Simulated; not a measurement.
# Alloy of Cu2O and Ag2O (4 of 32 Cu sites exchanged), 48 atoms, part 2 of 2

unnamed code, PAW. Earlier steps stand in the parts before.

### Step 3. HSE06 single point

The input, in.yaml:

```yaml
crystal:
  lattice:
    - [8.570358, 0.000000, 0.000000]
    - [0.000000, 8.570358, 0.000000]
    - [0.000000, 0.000000, 8.570358]
  atoms:
    - { symbol: Cu, position: [0.119588, 0.123482, 0.126569] }
    - { symbol: Cu, position: [0.126909, 0.125041, 0.620272] }
    - { symbol: Cu, position: [0.135726, 0.630734, 0.114891] }
    - { symbol: Cu, position: [0.118779, 0.633322, 0.610865] }
    - { symbol: Cu, position: [0.605829, 0.124065, 0.145752] }
    - { symbol: Cu, position: [0.634388, 0.617543, 0.136177] }
    - { symbol: Cu, position: [0.628126, 0.620824, 0.617698] }
    - { symbol: Cu, position: [0.379594, 0.366813, 0.136990] }
    - { symbol: Cu, position: [0.374757, 0.374717, 0.624481] }
    - { symbol: Cu, position: [0.363145, 0.879254, 0.130870] }
    - { symbol: Cu, position: [0.360080, 0.875225, 0.610488] }
    - { symbol: Cu, position: [0.888219, 0.383871, 0.629226] }
    - { symbol: Cu, position: [0.874174, 0.875291, 0.124672] }
    - { symbol: Cu, position: [0.879995, 0.871639, 0.613115] }
    - { symbol: Cu, position: [0.360856, 0.117185, 0.369118] }
    - { symbol: Cu, position: [0.368155, 0.129621, 0.878715] }
    - { symbol: Cu, position: [0.369859, 0.624381, 0.376349] }
    - { symbol: Cu, position: [0.865375, 0.119835, 0.385946] }
    - { symbol: Cu, position: [0.886233, 0.133608, 0.884964] }
    - { symbol: Cu, position: [0.876959, 0.626726, 0.369051] }
    - { symbol: Cu, position: [0.895011, 0.627161, 0.855181] }
    - { symbol: Cu, position: [0.120649, 0.374883, 0.370060] }
    - { symbol: Cu, position: [0.139357, 0.381683, 0.862580] }
    - { symbol: Cu, position: [0.122076, 0.874928, 0.372120] }
    - { symbol: Cu, position: [0.116767, 0.881988, 0.867205] }
    - { symbol: Cu, position: [0.612429, 0.368429, 0.388884] }
    - { symbol: Cu, position: [0.646313, 0.375907, 0.895800] }
    - { symbol: Cu, position: [0.617059, 0.868423, 0.367545] }
    - { symbol: Ag, position: [0.625072, 0.128025, 0.630176] }
    - { symbol: Ag, position: [0.882109, 0.375728, 0.131476] }
    - { symbol: Ag, position: [0.380009, 0.622660, 0.874107] }
    - { symbol: Ag, position: [0.627037, 0.875520, 0.877548] }
    - { symbol: O, position: [0.998952, 0.997560, 0.002917] }
    - { symbol: O, position: [0.002517, 0.001974, 0.496937] }
    - { symbol: O, position: [0.022052, 0.512699, 0.981245] }
    - { symbol: O, position: [0.999961, 0.501590, 0.490453] }
    - { symbol: O, position: [0.481020, 0.012320, 0.014481] }
    - { symbol: O, position: [0.485842, 0.988257, 0.484172] }
    - { symbol: O, position: [0.515767, 0.483622, 0.022713] }
    - { symbol: O, position: [0.492648, 0.503263, 0.502699] }
    - { symbol: O, position: [0.241576, 0.248708, 0.249358] }
    - { symbol: O, position: [0.253234, 0.246640, 0.743128] }
    - { symbol: O, position: [0.247089, 0.748063, 0.252540] }
    - { symbol: O, position: [0.233924, 0.762028, 0.736352] }
    - { symbol: O, position: [0.732767, 0.238505, 0.272102] }
    - { symbol: O, position: [0.774093, 0.268043, 0.766266] }
    - { symbol: O, position: [0.752818, 0.752963, 0.249790] }
    - { symbol: O, position: [0.763323, 0.738749, 0.730915] }
  symmetry: { detect: false }
kpoints:
  mp_grid: { grid: [1, 1, 1], shift: [0.25, 0.25, 0.25] }
hamiltonian:
  xc: hse06
scf:
  occupations: { method: fermi_dirac, width: 0.01 }
output:
  forces: true
  eigenvalues: true
  populations: true
  eigenstates: { kpoints: [[0.25, 0.25, 0.25]], e_range: [-6.0, 6.0], localisation: true }
```

The run is started by

```console
$ dft run in.yaml --threads 2 --pin off --max-ram 30400MiB --runs-dir r --events-out ev --progress --plain --backend cuda --devices 0, --max-vram 18GiB
```

The program printed:

```text
Pseudopotentials: kind: paw
Functional definition: HSE06
  parameter a = 0.25
  parameter omega = 0.11/bohr
  exchange = pbe_x - a*pbe_x_sr(omega) + a*exact_x_sr(omega)
  correlation = pbe_c
Crystal: 48 atoms, lattice volume = 629.502 Å³
Basis set: ecut = 420 eV, 12293 PW (Γ), exchange–correlation on 120×120×120 points (8 copies of the dense FFT grid, shifted against one another)
Bands: 423, of which v1, the nominal top of the filled ones, is band 352 counted from 1 (351 counted from 0)
Symmetry: 1 space group operations
k-points: 1
Non-local potential: Cu, projectors of the file, l = 0: 3, l = 1: 2, l = 2: 3, l = 3: 1
Non-local potential: Ag, projectors of the file, l = 0: 3, l = 1: 2, l = 2: 2, l = 3: 1
Non-local potential: O, projectors of the file, l = 0: 2, l = 1: 2, l = 2: 1
PAW form: soft (Blöchl's): semilocal exchange-correlation on the pseudo side does not see the compensation charge
PAW frozen core: Cu, regenerated for the run's functional, and the local potential with it (the file was generated under x = pbe(κ = 0.804, μ = 0.2195149727645171), c = pbe(β = 0.06672455060314922))
PAW frozen core: Ag, regenerated for the run's functional, and the local potential with it (the file was generated under x = pbe(κ = 0.804, μ = 0.2195149727645171), c = pbe(β = 0.06672455060314922))
PAW frozen core: O, regenerated for the run's functional, and the local potential with it (the file was generated under x = pbe(κ = 0.804, μ = 0.2195149727645171), c = pbe(β = 0.06672455060314922))
PAW one-centre angular grid: Cu, 590 points (default); XC on 64 Gauss nodes
PAW one-centre angular grid: Ag, 590 points (default); XC on 96 Gauss nodes
PAW one-centre angular grid: O, 110 points (default); XC on 96 Gauss nodes
Initial density: superposition of atomic densities (neutral atoms: chi_scale 0, normalization atom), corrected by the library's trained network
Initial wavefunctions: pseudopotential atomic-orbital guess
Functional: x = pbe(κ = 0.804, μ = 0.2195149727645171), c = pbe(β = 0.06672455060314922), warm-up for x = pbe(κ = 0.804, μ = 0.2195149727645171) + 0.25 (exact − pbe) at short range (hse, ω = 0.20786987370883472 Å⁻¹), c = pbe(β = 0.06672455060314922); HSE06 as pw.x's `hse` composes it (authors' and Libxc's form: `xc: wpbeh`)
SCF iter   1: F=—  HF=-224923.274289 eV  |F-HF|=—  |Δ(HF+E_count)|=         —  Δρ=3.85e-3  dr2=7.91e-2  ethr=1.77e-3  ⟨swp⟩=20.0  Hψ=1874  notcnv=1
preconditioner: auto → none  [insulator: Δε(μ)=1.016 eV  Ē_g=10.098 eV  σ=0.010 eV  W_gap=1.00  n_scr=250 (ndim 8)  ℏωp=31.3 eV  f_vac=0.021  D(μ)=0.00/eV (n_scr^D=0)]
SCF iter   2: F=—  HF=-224923.303700 eV  |F-HF|=—  |Δ(HF+E_count)|=   2.94e-2  Δρ=6.73e-3  dr2=2.41e-1  ethr=1.12e-5  ⟨swp⟩=8.0  Hψ=1292  notcnv=0  defer=2
SCF iter   3: F=—  HF=-224923.273197 eV  |F-HF|=—  |Δ(HF+E_count)|=   3.05e-2  Δρ=3.15e-3  dr2=4.91e-2  ethr=1.12e-5  ⟨swp⟩=5.0  Hψ=1151  notcnv=0
iter 4 solved again at ethr=3.68e-7 eV; its pass at ethr=6.97e-6 eV (dr2=2.59e-3 eV) is discarded
SCF iter   4: F=—  HF=-224923.266970 eV  |F-HF|=—  |Δ(HF+E_count)|=   6.23e-3  Δρ=8.59e-4  dr2=2.55e-3  ethr=3.68e-7  ⟨swp⟩=6.0  Hψ=1886  notcnv=0  defer=1
SCF iter   5: F=—  HF=-224923.267588 eV  |F-HF|=—  |Δ(HF+E_count)|=   6.17e-4  Δρ=7.60e-4  dr2=2.88e-3  ethr=3.62e-7  ⟨swp⟩=5.0  Hψ=1098  notcnv=0
SCF iter   6: F=—  HF=-224923.267281 eV  |F-HF|=—  |Δ(HF+E_count)|=   3.07e-4  Δρ=1.66e-4  dr2=1.13e-4  ethr=3.62e-7  ⟨swp⟩=3.0  Hψ=796  notcnv=0
SCF iter   7: F=-224923.267315 eV  HF=-224923.267319 eV  |F-HF|=3.49e-6  |Δ(HF+E_count)|=   3.83e-5  Δρ=1.05e-4  dr2=4.00e-5  ethr=1.61e-8  ⟨swp⟩=3.0  Hψ=950  notcnv=0
SCF 1 stopped early in 7 iterations: F = -224923.267315 eV  dr2 = 4.00e-5
Initial density: handed on by an earlier stage of this run
Initial wavefunctions: those handed on with the density
Functional: x = pbe(κ = 0.804, μ = 0.2195149727645171) + 0.25 (exact − pbe) at short range (hse, ω = 0.20786987370883472 Å⁻¹), c = pbe(β = 0.06672455060314922); HSE06 as pw.x's `hse` composes it (authors' and Libxc's form: `xc: wpbeh`)
Exchange kernel: α = 0.2500, screened, ω = 0.2079 Å⁻¹, Wigner–Seitz truncation, v(0) = 821.2687 eV·Å³, q-mesh 1×1×1, nearest image of the exchange supercell L = 8.57 Å, pair-density grid 45×45×45, without the augmentation charges, whose exchange is taken in its separable form (sized by the pseudopotential files, 60×60×60 at the most), smooth part of the exchange summed in real space on grids 60×60 [...]
Frozen-core exchange: fock
SCF iter   1: F=—  HF=-224910.054563 eV  |F-HF|=—  |Δ(HF+E_count)|=         —  Δρ=5.22e-2  dr2=1.21e1  ethr=5.68e-8  ⟨swp⟩=11.0  Hψ=2249  notcnv=0
preconditioner: auto → none  [insulator: Δε(μ)=2.541 eV  Ē_g=12.700 eV  σ=0.010 eV  W_gap=1.00  n_scr=250 (ndim 8)  ℏωp=31.3 eV  f_vac=0.020  D(μ)=0.00/eV (n_scr^D=0)]
SCF iter   2: F=—  HF=-224910.674729 eV  |F-HF|=—  |Δ(HF+E_count)|=   6.20e-1  Δρ=5.19e-2  dr2=1.11e1  ethr=5.68e-8  ⟨swp⟩=6.0  Hψ=2241  notcnv=0
SCF iter   3: F=—  HF=-224907.679037 eV  |F-HF|=—  |Δ(HF+E_count)|=    3.00e0  Δρ=1.01e-2  dr2=5.34e-1  ethr=5.68e-8  ⟨swp⟩=6.0  Hψ=2099  notcnv=0
SCF iter   4: F=—  HF=-224908.113069 eV  |F-HF|=—  |Δ(HF+E_count)|=   4.34e-1  Δρ=8.73e-3  dr2=3.89e-1  ethr=5.68e-8  ⟨swp⟩=6.0  Hψ=1933  notcnv=0
SCF iter   5: F=—  HF=-224908.037036 eV  |F-HF|=—  |Δ(HF+E_count)|=   7.60e-2  Δρ=2.13e-3  dr2=2.53e-2  ethr=5.68e-8  ⟨swp⟩=5.0  Hψ=1843  notcnv=0
SCF iter   6: F=—  HF=-224908.032257 eV  |F-HF|=—  |Δ(HF+E_count)|=   4.78e-3  Δρ=5.10e-4  dr2=4.02e-3  ethr=5.68e-8  ⟨swp⟩=4.0  Hψ=1487  notcnv=0
SCF iter   7: F=—  HF=-224908.045897 eV  |F-HF|=—  |Δ(HF+E_count)|=   1.36e-2  Δρ=1.24e-3  dr2=7.18e-3  ethr=5.68e-8  ⟨swp⟩=6.0  Hψ=1501  notcnv=0
SCF iter   8: F=—  HF=-224908.044296 eV  |F-HF|=—  |Δ(HF+E_count)|=   1.60e-3  Δρ=2.35e-4  dr2=3.04e-4  ethr=5.68e-8  ⟨swp⟩=4.0  Hψ=1444  notcnv=0
SCF iter   9: F=-224908.044106 eV  HF=-224908.044265 eV  |F-HF|=1.59e-4  |Δ(HF+E_count)|=   3.10e-5  Δρ=1.76e-4  dr2=1.99e-4  ethr=3.61e-8  ⟨swp⟩=3.0  Hψ=941  notcnv=0
SCF 2 stopped early in 9 iterations: F = -224908.044106 eV  dr2 = 1.99e-4
  Residual-converged pass: ⟨swp⟩=4.0  Hψ=1183  notcnv=0  max |occ|·‖R‖ = 5.8e-6 eV (tolerance 6.7e-6 eV)  dr2=2.00e-4  dr2_onsite=4.14e-5  max |Δocc| = 0.0e0
hybrid outer 1: dexx = +5.004e-1 eV, tail = 2.24e-3 eV
SCF iter   1: F=—  HF=-224908.044896 eV  |F-HF|=—  |Δ(HF+E_count)|=         —  Δρ=1.86e-4  dr2=1.25e-4  ethr=1.59e-6  ⟨swp⟩=10.0  Hψ=974  notcnv=0
preconditioner: auto → none  [insulator: Δε(μ)=2.475 eV  Ē_g=12.377 eV  σ=0.010 eV  W_gap=1.00  n_scr=250 (ndim 8)  ℏωp=31.3 eV  f_vac=0.030  D(μ)=0.00/eV (n_scr^D=0)]
SCF iter   2: F=—  HF=-224908.044897 eV  |F-HF|=—  |Δ(HF+E_count)|=   8.23e-7  Δρ=5.42e-5  dr2=2.12e-5  ethr=1.66e-8  ⟨swp⟩=4.0  Hψ=1166  notcnv=0
SCF iter   3: F=—  HF=-224908.044897 eV  |F-HF|=—  |Δ(HF+E_count)|=   9.27e-8  Δρ=5.77e-5  dr2=2.30e-5  ethr=1.86e-9  ⟨swp⟩=4.0  Hψ=1005  notcnv=0
SCF iter   4: F=—  HF=-224908.044895 eV  |F-HF|=—  |Δ(HF+E_count)|=   2.68e-6  Δρ=1.69e-5  dr2=6.84e-6  ethr=1.86e-9  ⟨swp⟩=3.0  Hψ=902  notcnv=0
SCF iter   5: F=—  HF=-224908.044923 eV  |F-HF|=—  |Δ(HF+E_count)|=   2.80e-5  Δρ=5.27e-5  dr2=1.32e-5  ethr=1.09e-10  ⟨swp⟩=7.0  Hψ=1527  notcnv=0  defer=2
SCF iter   6: F=—  HF=-224908.044921 eV  |F-HF|=—  |Δ(HF+E_count)|=   2.18e-6  Δρ=1.40e-5  dr2=1.47e-6  ethr=1.09e-10  ⟨swp⟩=4.0  Hψ=1215  notcnv=0
SCF iter   7: F=—  HF=-224908.044920 eV  |F-HF|=—  |Δ(HF+E_count)|=   1.65e-7  Δρ=6.57e-6  dr2=3.72e-7  ethr=1.09e-10  ⟨swp⟩=3.0  Hψ=907  notcnv=0
SCF iter   8: F=—  HF=-224908.044921 eV  |F-HF|=—  |Δ(HF+E_count)|=   9.17e-7  Δρ=1.12e-5  dr2=6.04e-7  ethr=1.87e-11  ⟨swp⟩=7.0  Hψ=1097  notcnv=0  defer=3
SCF iter   9: F=—  HF=-224908.044921 eV  |F-HF|=—  |Δ(HF+E_count)|=   4.45e-9  Δρ=7.11e-6  dr2=2.43e-7  ethr=1.87e-11  ⟨swp⟩=7.0  Hψ=930  notcnv=0  defer=3
SCF iter  10: F=-224908.044921 eV  HF=-224908.044921 eV  |F-HF|=8.50e-9  |Δ(HF+E_count)|=   4.28e-8  Δρ=1.59e-6  dr2=1.17e-8  ethr=1.87e-11  ⟨swp⟩=7.0  Hψ=915  notcnv=0  defer=3
SCF 3 converged in 10 iterations: F = -224908.044921 eV  dr2 = 1.17e-8
  Residual-converged pass: ⟨swp⟩=3.0  Hψ=915  notcnv=0  max |occ|·‖R‖ = 1.7e-6 eV (tolerance 2.2e-6 eV)  dr2=1.15e-8  dr2_onsite=4.10e-9  max |Δocc| = 0.0e0
[... from here the SCF cycle lines were not kept, up to the last twenty ...]
hybrid outer 2: dexx = +3.599e-5 eV, tail = 1.84e-6 eV, Δε = 1.05e-2 eV (about 4.09e-4 eV left of the loop's levels), ΔF = 1.15e-2 eV/Å (tail 2.06e-3)
SCF iter   1: F=—  HF=-224908.044926 eV  |F-HF|=—  |Δ(HF+E_count)|=         —  Δρ=3.09e-6  dr2=3.24e-8  ethr=1.31e-9  ⟨swp⟩=13.0  Hψ=981  notcnv=0
preconditioner: auto → none  [insulator: Δε(μ)=2.476 eV  Ē_g=12.377 eV  σ=0.010 eV  W_gap=1.00  n_scr=250 (ndim 8)  ℏωp=31.3 eV  f_vac=0.030  D(μ)=0.00/eV (n_scr^D=0)]
SCF iter   2: F=-224908.044926 eV  HF=-224908.044926 eV  |F-HF|=5.40e-8  |Δ(HF+E_count)|=   2.81e-8  Δρ=3.49e-6  dr2=5.86e-8  ethr=1.02e-11 (applied; sched 4.05e-12)  ⟨swp⟩=5.0  Hψ=995  notcnv=0  defer=3
SCF 4 converged in 2 iterations: F = -224908.044926 eV  dr2 = 5.86e-8
  Residual-converged pass: ⟨swp⟩=3.0  Hψ=795  notcnv=0  max |occ|·‖R‖ = 2.8e-6 eV (tolerance 3.0e-6 eV)  dr2=5.75e-8  dr2_onsite=1.39e-8  max |Δocc| = 0.0e0
hybrid outer 3: dexx = +3.378e-8 eV, tail = 1.46e-7 eV, Δε = 1.94e-4 eV (about 1.03e-4 eV left of the loop's levels), ΔF = 2.48e-4 eV/Å (tail 4.85e-4)
WARN: the filled states extend beyond the cell (their overlap across the Brillouin zone is 0.287, against 0 in a metal and nearly 1 for localised states). With one k-point a hybrid's gap, moments and forces can then be wrong. Use a denser k-mesh, or a larger cell for a defect
NSCF: frozen V_eff on 1 k-points
hybrid SCF converged: 3 outer / 21 inner (+7 warm-up), last move |dexx| = 3.38e-8 eV, tail = 1.46e-7 eV
Stability not checked: this state was not tested for a lower state beside it, because the functional holds exact exchange (a hybrid, or Hartree-Fock), whose exchange loop this test does not read (fock_operator; see scf.lower_state_search)
Free energy (F): -224908.044926 eV
Harris-Foulkes:  -224908.044926 eV  (|F-HF|=5.40e-8)
Internal energy: -224908.044926 eV  (E = F + TS)
E sigma→0 (E₀):  -224908.044926 eV
Fermi energy:    11.537727 eV
--- Per-component energies (eV) ---
  E_band       = -15860.925519
  E_kinetic    = 13329.502240
  E_local      = -150470.421276  (includes V_loc(G=0)·N_el)
  E_nonlocal   = 12401.204716
  E_hartree    = 66183.334099
  E_xc         = -3501.538793
  E_vxc        = -4451.794656  (∫ρ·V_xc dr)
  E_exx        = -3683.748743  (= α·E_x^exact, valence–valence)
  E_paw        = -62184.564396  (= ΣΔE_a)
  E_vpaw       = -11668.553884  (= ΣTr[D̂ρ^β])
  E_aug_tail   = 0.046232  (compensation charges beyond the density's cutoff)
  E_ewald      = -96972.809586
  E_core_change = -9.049386  (= ΣΔE_core)
  E_smearing   = -0.000000  (= −TS)
  E_closure    = -0.000032  (closes the sum)
  Σ components = -224908.044926   (vs F -224908.044926, Δ=5.82e-11)
--- Forces (eV/Å), atoms counted from 1 ---
  atom   1  Cu     0.01551824     0.00708540    -0.00381878
  atom   2  Cu    -0.01906124     0.00239790     0.00021084
  atom   3  Cu    -0.03347191    -0.00414618     0.03713362
  atom   4  Cu     0.02142613    -0.04225989     0.01121354
  atom   5  Cu     0.06890603     0.00074141    -0.06253004
  atom   6  Cu    -0.01905563     0.04002665    -0.01558061
  atom   7  Cu    -0.02241138    -0.00471277    -0.00082835
  atom   8  Cu    -0.04576875     0.01401422    -0.01741968
  atom   9  Cu    -0.01687010     0.00120791    -0.01459273
  atom  10  Cu     0.01353432    -0.03480047    -0.00591712
  atom  11  Cu     0.04944834    -0.00250220     0.05084724
  atom  12  Cu    -0.02105257    -0.00968156    -0.04161362
  atom  13  Cu     0.01074249     0.00049928     0.00714764
  atom  14  Cu    -0.00112273     0.03052136     0.01342070
  atom  15  Cu     0.01403195     0.04076057     0.01754847
  atom  16  Cu     0.00326204     0.00151735    -0.01867200
  atom  17  Cu     0.00400524     0.00492705    -0.01410354
  atom  18  Cu     0.04142096     0.00631696    -0.03376935
  atom  19  Cu    -0.01181442    -0.04378673    -0.02433602
  atom  20  Cu    -0.00295067    -0.00537094     0.02360410
  atom  21  Cu    -0.05457808    -0.00358648     0.06940460
  atom  22  Cu     0.02844509     0.00343255     0.02575569
  atom  23  Cu    -0.03239197    -0.04172418     0.02129916
  atom  24  Cu    -0.00546296     0.00078963    -0.00891363
  atom  25  Cu     0.01538113    -0.00234610     0.02798489
  atom  26  Cu     0.02682121     0.04631733    -0.02598682
  atom  27  Cu    -0.06331084    -0.00005447    -0.06400199
  atom  28  Cu     0.03094991     0.00286311     0.01172269
  atom  29  Ag    -0.01024329    -0.00644880    -0.00808403
  atom  30  Ag    -0.00038898    -0.00092545    -0.00170044
  atom  31  Ag    -0.00651973     0.00718140    -0.00665580
  atom  32  Ag     0.00879287     0.00265787     0.00576259
  atom  33  O     -0.01759942     0.04567923     0.01146721
  atom  34  O     -0.02739078    -0.00792031    -0.00107424
  atom  35  O      0.04478873     0.00006875     0.02210369
  atom  36  O      0.01600443     0.01014823    -0.03331424
  atom  37  O     -0.00845984    -0.02300126    -0.00834200
  atom  38  O     -0.01569052     0.00767542     0.02699602
  atom  39  O      0.04295741     0.03964142     0.01321723
  atom  40  O      0.00909550    -0.03598721     0.03963635
  atom  41  O     -0.04210542    -0.01127515     0.01496299
  atom  42  O      0.03134727     0.02776618    -0.00612973
  atom  43  O     -0.01434822     0.00748207    -0.03286916
  atom  44  O      0.01802111    -0.00023285    -0.02424311
  atom  45  O      0.00417312    -0.00186531     0.04278696
  atom  46  O     -0.00286816    -0.04007991     0.02901675
  atom  47  O     -0.00456736    -0.05018653    -0.02819338
  atom  48  O     -0.01962484     0.02117403    -0.02059147
  max |Σ_I F_I| component: 5.63e-5 eV/Å
--- Band table (eV) ---
  k-point 0: bands = [... 340 lower levels ..., "9.7217", "9.7697", "9.7964", "9.8602", "9.9066", "9.9256", "9.9536", "9.9812", "10.0499", "10.0629", "10.1237", "10.2998", "12.7756", "13.4437", "13.5177", "13.7234", "13.7989", "13.8262", "13.8911", "14.0021", "14.0792", "14.2779", "14.4057", "14.5489", ... 59 higher levels ...]
--- Löwdin populations: 48 sites ---
  site symbol       q [e]
     0     Cu     18.4176
     1     Cu     18.4212
     2     Cu     18.4150
     3     Cu     18.4228
     4     Cu     18.4189
     5     Cu     18.4132
     6     Cu     18.4151
     7     Cu     18.4272
     8     Cu     18.4218
     9     Cu     18.4260
    10     Cu     18.4223
    11     Cu     18.4267
    12     Cu     18.4247
    13     Cu     18.4242
    14     Cu     18.4303
    15     Cu     18.4215
    16     Cu     18.4286
    17     Cu     18.4215
    18     Cu     18.4218
    19     Cu     18.4253
    20     Cu     18.4268
    21     Cu     18.4224
    22     Cu     18.4263
    23     Cu     18.4315
    24     Cu     18.4282
    25     Cu     18.4245
    26     Cu     18.4201
    27     Cu     18.4286
    28     Ag     18.4480
    29     Ag     18.4562
    30     Ag     18.4545
    31     Ag     18.4512
    32      O      6.9886
    33      O      6.9897
    34      O      6.9927
    35      O      6.9892
    36      O      6.9897
    37      O      6.9913
    38      O      6.9907
    39      O      6.9887
    40      O      6.9894
    41      O      6.9887
    42      O      6.9895
    43      O      6.9913
    44      O      6.9926
    45      O      6.9903
    46      O      6.9886
    47      O      6.9898
  spilling = 0.003544 (of n_electrons = 704.000000)
```

Run time: 70 s. Hardware: 1 × NVIDIA H100 80GB HBM3 with 2 threads of AMD EPYC 7R13, shared host; peak host memory 2.5 GiB.

The program warns that the k points sampled are too few to trust the gap.

Spacing of the frontier levels at the single k point (¼, ¼, ¼): 2.48 eV (10.300 to 12.776 eV).

The states next to the gap (eigenstates.tsv), from the top filled level:

```
level (eV)  spin  filling  atoms sharing it  main element  its share  largest atom
     -0.37  both     2.00              26.6            Cu       0.82             –
     -0.35  both     2.00              29.5            Cu       0.80             –
     -0.32  both     2.00              23.4            Cu       0.81             –
     -0.25  both     2.00              25.5            Cu       0.80   Cu28 (0.10)
     -0.24  both     2.00              24.6            Cu       0.80             –
     -0.18  both     2.00              22.3            Cu       0.79    Cu5 (0.11)
      0.00  both     2.00              30.5            Cu       0.77             –
      2.48  both     0.00              42.2            Cu       0.62             –
```

Forces by HSE06 reach 0.09 eV/Å at most on these atoms (on Cu5).

### Step 4. Outcome

This closing draws on all 2 parts. Changes of volume or cell count from the first structure of part 1.

| level | time | top filled to lowest empty (eV) |
| --- | --- | --- |
| PBEsol, relaxation | 50 s (GPU) | 0.98 |
| HSE06 | 70 s (GPU) | 2.48 |

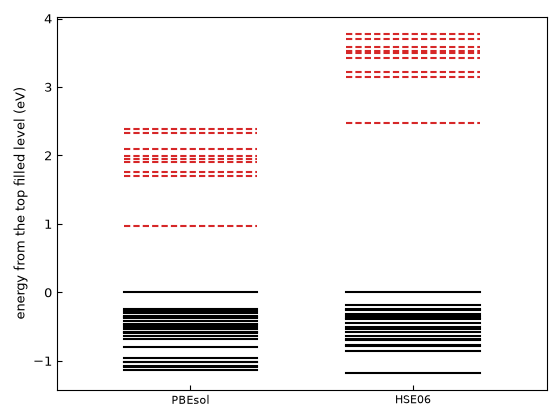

Levels near the gap by PBEsol, HSE06: filled black, empty red and dashed.

```
     quantity                                                                      value
   relaxation                                           7 recorded steps, 3.65 eV gained
largest shift                                                               0.32 Å (O39)
 relaxed cell  a = 8.570 Å, b = 8.570 Å, c = 8.570 Å, α = 90.00°, β = 90.00°, γ = 90.00°
   mean bonds                                                   Ag–O 2.098, Cu–O 1.824 Å
```

**Reading.** The relaxation lowers the energy by 3.65 eV; the largest shift is 0.32 Å (O39), while the volume changes by +0.3 %. The mean lengths of the listed bonds run from Cu–O 1.82 Å to Ag–O 2.10 Å. At the same k points, PBEsol gives a spacing 1.50 eV smaller than the 2.48 eV of HSE06. With one k point the spacing samples only the states that fold onto it, so it can exceed the gap over the zone.
